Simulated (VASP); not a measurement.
# SnSe monolayer and its bilayer, part 6 of 7

Aim: relax SnSe monolayer, place its levels against the vacuum, then find how two sheets stack and bind.

VASP 6.6.1, plane waves and PAW; the level of theory is named at each step.

So far. Step 15 (A rigid stacking): Energy at zero smearing: -34.69941 eV.

### 16. Relaxing the bilayer

Level of this step: PBE with D3(BJ); plane waves and PAW (Sn, Se) (VASP).

The lowest stacking relaxes at the monolayer's lattice.

Input file INCAR:

```
SYSTEM = SnSe
PREC = Normal
ENCUT = 350
EDIFF = 1E-06
NELM = 120
ISMEAR = 0
SIGMA = 0.03
LREAL = .FALSE.
ALGO = Fast
GGA = PE
IVDW = 12
NBANDS = 28
LORBIT = 11
LWAVE = .FALSE.
LCHARG = .FALSE.
KPAR = 4
IBRION = 2
NSW = 50
ISIF = 2
EDIFFG = -0.015
POTIM = 0.4
MAXMIX = 40
IDIPOL = 3
LDIPOL = .TRUE.
DIPOL = 0.5 0.5 0.5
```

Input file POSCAR:

```
SnSe
1.0
    4.4899724930      0.0000000000      0.0000000000
    0.0000000000      4.2689688995      0.0000000000
    0.0000000000      0.0000000000     25.8405033224
Sn Se
4 4
Direct
    0.0963822200      0.0000000000      0.4400166500
    0.5963822200      0.5000000000      0.3289409600
    0.4036177800      0.0000000000      0.6710590400
    0.9036177800      0.5000000000      0.5599833500
    0.5236177800      0.5000000000      0.4336112700
    0.0236177800      0.0000000000      0.3353463400
    0.9763822200      0.5000000000      0.6646536600
    0.4763822200      0.0000000000      0.5663887300
```

Input file KPOINTS:

```
Automatic mesh
0
Gamma
7 7 1
0 0 0
```

Potentials, in the order of the species: Sn and Se (PBE family, release 64).

Started as:

```bash
$ mpirun -np 4 vasp_std
```

The log of the run:

```text
[... set-up lines as in an earlier step ...]
 entering main loop
       N       E                     dE             d eps       ncg     rms          rms(c)
[... 5 cycles as in an earlier step ...]
RMM:   6    -0.327195504629E+02    0.94693E+00   -0.16686E+00   896   0.383E+00    0.380E+00
RMM:   7    -0.327172227043E+02    0.23278E-02   -0.13144E+00   896   0.320E+00    0.151E+00
RMM:   8    -0.326915794282E+02    0.25643E-01   -0.24128E-01   896   0.178E+00    0.345E-01
RMM:   9    -0.326825079302E+02    0.90715E-02   -0.36498E-02   934   0.703E-01    0.120E-01
RMM:  10    -0.326828987026E+02   -0.39077E-03   -0.12722E-02  1050   0.314E-01    0.101E-01
RMM:  11    -0.326821982532E+02    0.70045E-03   -0.26771E-03   904   0.181E-01    0.408E-02
RMM:  12    -0.326823380513E+02   -0.13980E-03   -0.41571E-04   936   0.767E-02    0.244E-02
RMM:  13    -0.326828481080E+02   -0.51006E-03   -0.35805E-04   911   0.585E-02    0.159E-02
RMM:  14    -0.326829699655E+02   -0.12186E-03   -0.91257E-05  1027   0.260E-02    0.101E-02
RMM:  15    -0.326830689281E+02   -0.98963E-04   -0.19754E-05   892   0.150E-02    0.451E-03
RMM:  16    -0.326831100409E+02   -0.41113E-04   -0.98590E-06   805   0.947E-03    0.213E-03
RMM:  17    -0.326831463818E+02   -0.36341E-04   -0.97515E-06   718   0.759E-03    0.207E-03
RMM:  18    -0.326831884350E+02   -0.42053E-04   -0.29160E-06   683   0.478E-03    0.198E-03
RMM:  19    -0.326832250485E+02   -0.36613E-04   -0.39187E-06   699   0.501E-03    0.153E-03
RMM:  20    -0.326832326734E+02   -0.76248E-05   -0.70163E-07   463   0.211E-03    0.992E-04
RMM:  21    -0.326832394729E+02   -0.67996E-05   -0.58581E-07   479   0.191E-03    0.152E-04
RMM:  22    -0.326832404285E+02   -0.95561E-06   -0.12225E-07   353   0.118E-03
   1 F= -.34977943E+02 E0= -.34977943E+02  d E =-.349779E+02
 curvature:   0.00 expect dE= 0.000E+00 dE for cont linesearch  0.000E+00
 trial: gam= 0.00000 g(F)=  0.411E-02 g(S)=  0.000E+00 ort = 0.000E+00 (trialstep = 0.100E+01)
 search vector abs. value=  0.411E-02
 bond charge predicted
       N       E                     dE             d eps       ncg     rms          rms(c)
DAV:   1    -0.326858864386E+02   -0.26470E-02   -0.57684E-02  1024   0.963E-01    0.992E-02
RMM:   2    -0.326861245560E+02   -0.23812E-03   -0.34026E-03   897   0.247E-01    0.567E-02
RMM:   3    -0.326861384977E+02   -0.13942E-04   -0.57406E-04   944   0.100E-01    0.178E-02
RMM:   4    -0.326861765781E+02   -0.38080E-04   -0.77805E-05   913   0.418E-02    0.824E-03
RMM:   5    -0.326861895365E+02   -0.12958E-04   -0.25308E-05   954   0.209E-02    0.509E-03
RMM:   6    -0.326861894780E+02    0.58455E-07   -0.93836E-06   885   0.112E-02
   2 F= -.34981530E+02 E0= -.34981530E+02  d E =-.358731E-02
[... from here on, the cycles between the ionic steps are left out ...]
   3 F= -.34986463E+02 E0= -.34986463E+02  d E =-.851994E-02
   4 F= -.34986510E+02 E0= -.34986510E+02  d E =-.856693E-02
   5 F= -.34988951E+02 E0= -.34988951E+02  d E =-.244124E-02
   6 F= -.34994234E+02 E0= -.34994234E+02  d E =-.772430E-02
   7 F= -.34994931E+02 E0= -.34994931E+02  d E =-.842150E-02
   8 F= -.34996305E+02 E0= -.34996305E+02  d E =-.979505E-02
   9 F= -.34998319E+02 E0= -.34998319E+02  d E =-.201443E-02
  10 F= -.35003603E+02 E0= -.35003603E+02  d E =-.729858E-02
  11 F= -.35010521E+02 E0= -.35010521E+02  d E =-.142167E-01
  12 F= -.35007104E+02 E0= -.35007104E+02  d E =-.107994E-01
  13 F= -.35012118E+02 E0= -.35012118E+02  d E =-.158131E-01
  14 F= -.35016883E+02 E0= -.35016883E+02  d E =-.476472E-02
  15 F= -.35023511E+02 E0= -.35023511E+02  d E =-.113932E-01
  16 F= -.35024511E+02 E0= -.35024511E+02  d E =-.999437E-03
  17 F= -.35025251E+02 E0= -.35025251E+02  d E =-.173967E-02
  18 F= -.35025976E+02 E0= -.35025976E+02  d E =-.725311E-03
  19 F= -.35026248E+02 E0= -.35026248E+02  d E =-.996961E-03
  20 F= -.35026789E+02 E0= -.35026789E+02  d E =-.541693E-03
 trial-energy change:   -0.000542  1 .order   -0.000545   -0.000780   -0.000309
 step:   5.4206(harm=  5.4206)  dis= 0.00981  next Energy=   -35.026894 (dE=-0.646E-03)
 bond charge predicted
       N       E                     dE             d eps       ncg     rms          rms(c)
DAV:   1    -0.326694486405E+02   -0.58192E-04   -0.26962E-02   952   0.687E-01    0.499E-02
RMM:   2    -0.326695470368E+02   -0.98396E-04   -0.12150E-03   899   0.156E-01    0.163E-02
RMM:   3    -0.326695661636E+02   -0.19127E-04   -0.17666E-04   952   0.603E-02    0.357E-03
RMM:   4    -0.326695686589E+02   -0.24952E-05   -0.28608E-05   961   0.242E-02    0.341E-03
RMM:   5    -0.326695697417E+02   -0.10829E-05   -0.53488E-06   746   0.107E-02    0.297E-03
RMM:   6    -0.326695701315E+02   -0.38975E-06   -0.10837E-06   586   0.477E-03
  21 F= -.35026888E+02 E0= -.35026888E+02  d E =-.639952E-03
 curvature:  -6.14 expect dE=-0.224E-03 dE for cont linesearch -0.104E-06
 trial: gam= 0.14558 g(F)=  0.364E-04 g(S)=  0.000E+00 ort =-0.303E-05 (trialstep = 0.370E+01)
 search vector abs. value=  0.470E-04
 reached required accuracy - stopping structural energy minimisation
```

It took 3.2 min on 4 MPI ranks of AMD EPYC 9R14 (Zen 4), shared host; peak memory 1.2 GiB; 12 min of CPU time.

Parts of OUTCAR (step 16):

```text
   NELECT =      40.0000    total number of electrons

 Edisp (eV)   -2.35740

 E-fermi :  -0.7142

 k-point     1 :       0.0000    0.0000    0.0000
  band No.  band energies     occupation
    ...
     16      -2.4997      2.00000
     17      -2.4593      2.00000
     18      -2.3994      2.00000
     19      -1.3164      2.00000
     20      -1.2575      2.00000
     21       0.4208      0.00000
     22       1.8690      0.00000
     23       2.0067      0.00000
     24       2.1836      0.00000
     25       2.5066      0.00000
    ...

 Edisp (eV)   -2.35732

  Total      -1.17843    -1.72179    -0.08157     0.00000     0.00000     0.12817
  in kB      -3.81194    -5.56960    -0.26386     0.00000     0.00000     0.41460
  external pressure =       -3.22 kB  Pullay stress =        0.00 kB

 POSITION                                       TOTAL-FORCE (eV/Angst)
 -----------------------------------------------------------------------------------
      0.44786      0.00000     11.56171         0.003434      0.000000      0.009595
      2.69108      2.13448      8.61612         0.000119      0.000000      0.005600
      1.79889      0.00000     17.22438        -0.000119      0.000000     -0.005600
      4.04211      2.13448     14.27879        -0.003434      0.000000     -0.009595
      2.31744      2.13448     11.32435        -0.008843      0.000000      0.006458
      0.08611      0.00000      8.83508        -0.013945      0.000000     -0.004739
      4.40387      2.13448     17.00543         0.013945      0.000000      0.004739
      2.17253      0.00000     14.51615         0.008843      0.000000     -0.006458
 -----------------------------------------------------------------------------------
    total drift:                               -0.000000     -0.000000     -0.000000

  FREE ENERGIE OF THE ION-ELECTRON SYSTEM (eV)
  ---------------------------------------------------
  free  energy   TOTEN  =       -35.0268876497 eV

  energy  without entropy=      -35.0268876497  energy(sigma->0) =      -35.02688765

 vacuum level on the upper side and lower side of the slab         3.497         3.497

[... 9 parts as in an earlier step ...]

[... 10 further parts left out ...]
```

Step by step:

| step | energy less that of the first step (eV) | largest force (eV/Å) |
| --- | --- | --- |
| 1 | 0.0000 | 0.1985 |
| 2 | -0.0036 | 0.1514 |
| 3 | -0.0085 | 0.1121 |
| 4 | -0.0086 | 0.1246 |
| 5 | -0.0110 | 0.1115 |
| 6 | -0.0163 | 0.0863 |
| 7 | -0.0170 | 0.1797 |
| 8 | -0.0184 | 0.1277 |
| 9 | -0.0204 | 0.1165 |
| 10 | -0.0257 | 0.1139 |
| 11 | -0.0326 | 0.1126 |
| 12 | -0.0292 | 0.2535 |
| 13 | -0.0342 | 0.1480 |
| 14 | -0.0389 | 0.1197 |
| 15 | -0.0456 | 0.0568 |
| 16 | -0.0466 | 0.0360 |
| 17 | -0.0473 | 0.0519 |
| 18 | -0.0480 | 0.0291 |
| 19 | -0.0483 | 0.0344 |
| 20 | -0.0488 | 0.0183 |
| 21 | -0.0489 | 0.0147 |

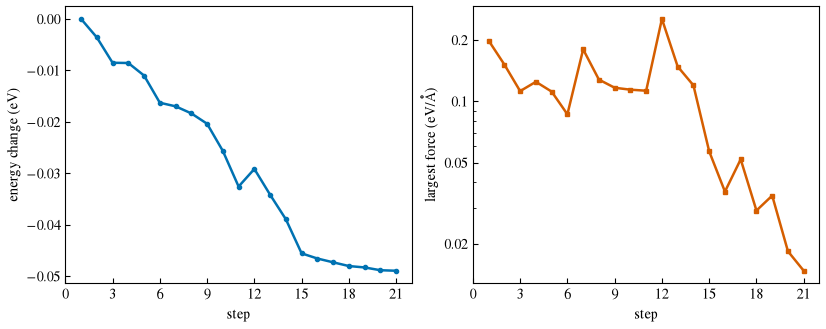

Energy and largest force along the relaxation.

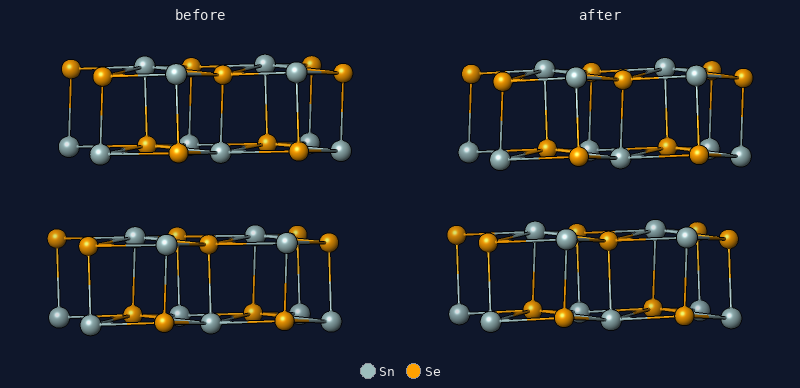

The structure before and after the relaxation, drawn at the same scale.

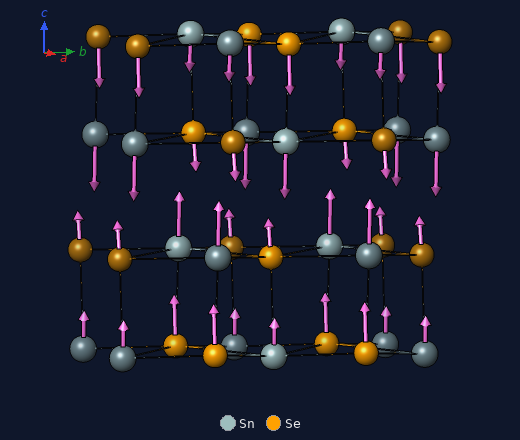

Displacements in the relaxation, exaggerated; the longest in the cell stands for 0.19 Å. Some periodic images of atoms are drawn too.

The atoms that moved most (Å):

| atom | dx | dy | dz | length |
| --- | --- | --- | --- | --- |
| Sn1 | 0.015 | 0.000 | 0.191 | 0.192 |
| Sn4 | -0.015 | 0.000 | -0.191 | 0.192 |
| Se7 | 0.020 | 0.000 | -0.170 | 0.171 |
| Se6 | -0.020 | 0.000 | 0.170 | 0.171 |
| Se5 | -0.034 | 0.000 | 0.120 | 0.124 |
| Se8 | 0.034 | 0.000 | -0.120 | 0.124 |
| Sn3 | -0.013 | 0.000 | -0.116 | 0.117 |
| Sn2 | 0.013 | 0.000 | 0.116 | 0.117 |

The relaxed structure:

```xyz
8
Lattice="4.4900 0.0000 0.0000 0.0000 4.2690 0.0000 0.0000 0.0000 25.8405" Properties=species:S:1:pos:R:3
Sn    0.4479    0.0000   11.5617
Sn    2.6911    2.1345    8.6161
Sn    1.7989    0.0000   17.2244
Sn    4.0421    2.1345   14.2788
Se    2.3174    2.1345   11.3244
Se    0.0861    0.0000    8.8351
Se    4.4039    2.1345   17.0054
Se    2.1725    0.0000   14.5161
```

Numbers from this step:

- electronic cycles: 195
- free energy (TOTEN): -35.03 eV
- Fermi energy: -0.7142 eV
- gap on the k-mesh: 1.108 eV
- least direct gap on the k-mesh: 1.108 eV

The run ended after 21 ionic steps, 0.049 eV below its first step, once the forces on the free atoms met EDIFFG = -0.015.

[end of part 6 of 7]

[Lines on the potential files, build, host, timing and source positions are cut from VASP's logs without a mark.]

[Logs are printed without paths, hosts, clocks, repeated set-up lines and the standing remarks that a program may print on its own settings, such as how far it seeks lower states.]

[Hosts, paths, dates, database ids (printed as entryN), source tags and the programs' standing remarks are cut or masked in the printed files.]

[Runs that stopped without an error message from VASP are left out.]

[In band tables of VASP the shares of atoms and orbitals are scaled to a sum of 1 inside the atoms' spheres.]
